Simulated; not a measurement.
# Calculations on AlSiH7O

Part 1: Relaxation

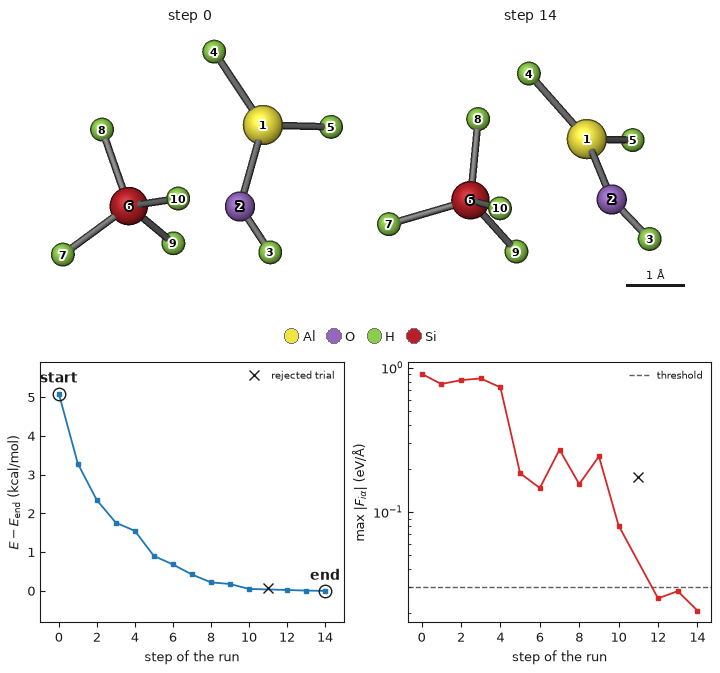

First and last geometry of a relaxation of AlSiH₇O, with the history of the run. The picture is a ball-and-stick view, seen from a free direction.

The run was meant to prepare an end point of a later path (reaction) calculation, from a guessed geometry; whether the relaxed structure still is that end point isn't judged here.

Method: RKS r2SCAN-D4/def2-SVP. (no spin polarisation; force threshold 0.03 eV/Å; at most 50 steps)

Question: Read the history and describe the run.

Answer: It converged. Over 13 accepted moves (14 points after the start) the energy falls by 5.10 kcal/mol. Largest force component: 0.91 eV/Å at the start, 0.021 eV/Å at the end. The line search rejected the trial step at point 11 of the run, counted from 0. H5 moves most after the best rigid fit: 0.81 Å. By element the largest moves are H 0.81 Å, O 0.64 Å, Al 0.38 Å, Si 0.12 Å. Near-neighbour distances that change, for instance: Al1–Si6 3.519 → 3.185 Å, Al1–H10 2.209 → 2.100 Å, Al1–O2 1.751 → 1.712 Å, Si6–H10 1.480 → 1.512 Å. Bond angles that change, for instance: Al1–O2–H3 122.1° → 125.9°, H8–Si6–H10 110.3° → 108.2°, H8–Si6–H9 109.8° → 111.8°. Cost: 25 s on 2 threads of Intel(R) Xeon(R) 6975P-C (Granite Rapids) (shared host), peak memory 0.16 GiB.

Limits of the set-up: the start holds two separate molecules, 2.2 Å apart at their closest, whose relative position is a soft coordinate.

Part 2: Relaxation

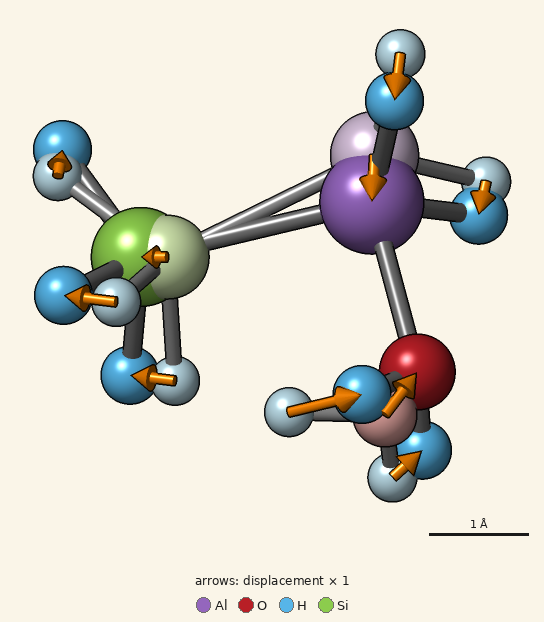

A relaxation of AlSiH$_{7}$O. The starting structure is drawn faded, the final one solid; orange arrows show the displacements, at their true length. The two geometries are superimposed by the best rigid fit.

Style: ball-and-stick. Shown at a tilt.

The run was meant to prepare an end point of a later path (reaction) calculation, from a guessed geometry; whether the relaxed structure still is that end point isn't judged here.

All numbers below come from RKS r2SCAN-D4/def2-SVP.

Input file:
```yaml
crystal:
  periodic: [false, false, false]
  atoms:
    - { symbol: Al, position_ang: [0.139207, 0.423215, -0.481738] }
    - { symbol: O, position_ang: [-0.294903, -0.065082, 2.40727] }
    - { symbol: H, position_ang: [-1.220535, 0.183328, 2.549165] }
    - { symbol: H, position_ang: [1.507464, -0.336875, -0.770999] }
    - { symbol: H, position_ang: [-1.234988, -0.175182, -1.020348] }
    - { symbol: Si, position_ang: [0.14787, 2.501955, 0.622291] }
    - { symbol: H, position_ang: [1.103723, 2.475276, 1.788376] }
    - { symbol: H, position_ang: [0.537019, 3.709232, -0.182971] }
    - { symbol: H, position_ang: [-1.191749, 2.819898, 1.229277] }
    - { symbol: H, position_ang: [0.192091, 0.760035, 2.638776] }
basis:
  gaussian: { orbitals: def2-SVP }
hamiltonian:
  xc: r2scan
  dispersion: d4
relax:
  f_tol: 0.03
  max_steps: 50
```

Command:
```bash
dft run input.yaml --threads 2 --pin off --max-ram 3072MiB --backend cpu --events-out ev --progress --plain --runs-dir out
```

Q: Which element moves most?

A: Hydrogen: up to 0.86 Å, against 0.58 Å for oxygen.

Q: What happened in the run?

A: H10 moves most after the best rigid fit: 0.86 Å. Largest moves by element: H 0.86 Å, O 0.58 Å, Al 0.51 Å, Si 0.29 Å. Among the contacts that change: Al1–O2 2.962 → 2.032 Å, Al1–Si6 2.354 → 2.472 Å, O2–H10 0.986 → 0.970 Å, Al1–H4 1.592 → 1.598 Å. New bonds form, among them: Al1–O2 (2.96 → 2.03 Å). Among the angles between lasting bonds that change: H3–O2–H10 102.9° → 106.8°, H4–Al1–Si6 120.3° → 116.8°. Over 10 geometry steps the energy falls by 66.6 kJ/mol. The largest force component goes from 1 to 0.0056 eV/Å. The forces were under the threshold at step 7 (counted from 0), but the run went on from there.

Part 3: Path

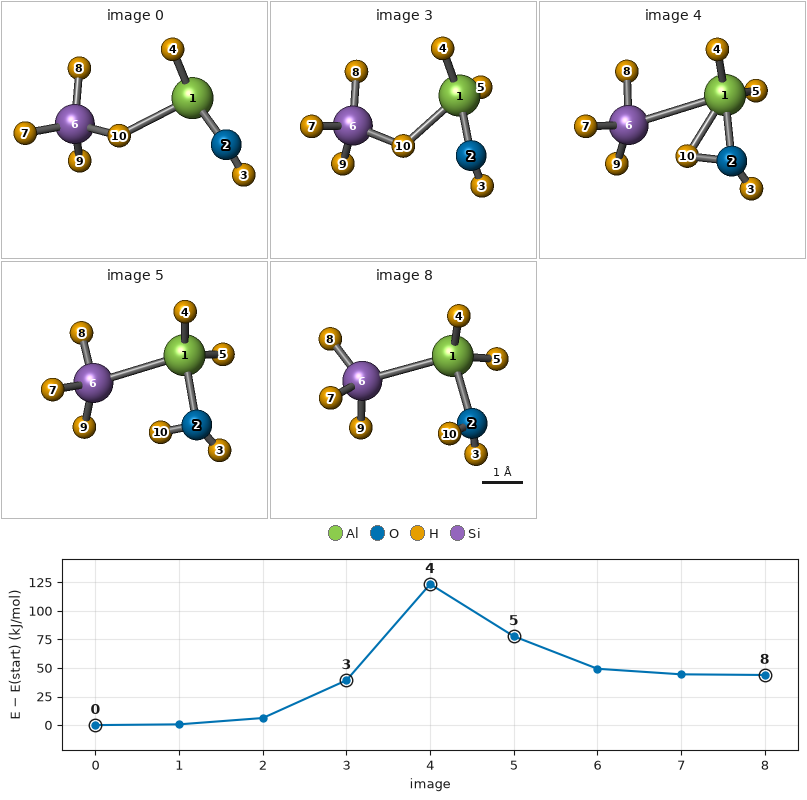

A nudged-elastic-band calculation for AlSiH$_{7}$O. Images are numbered from 0 (start) to 8 (end). A ball-and-stick model, seen at a tilt.

Theory: RKS r2SCAN-D4/def2-SVP. Settings: 7 movable images; climbing image; force threshold 0.05 eV/Å; iteration limit 60; starting path through a guess of the saddle point.

What happens along the path, and what is the barrier?

Answer. Breaking: Si6–H10 (1.51 → 1.90 at the top → 3.50 Å). Forming: Al1–Si6 (3.19 → 2.64 at the top → 2.47 Å), O2–H10 (2.85 → 1.27 at the top → 0.97 Å). The energy climbs by 123.5 kJ/mol to image 4 and then falls by 79.6 kJ/mol, so the end point sits at +43.9 kJ/mol. The band is converged. At the top, the vibrational analysis gives one imaginary mode (1174i cm⁻¹), as a transition state must have.

Cost: 3.4 min on 2 threads of Intel(R) Xeon(R) 6975P-C (Granite Rapids), with other jobs on the host, peak memory 0.16 GiB.
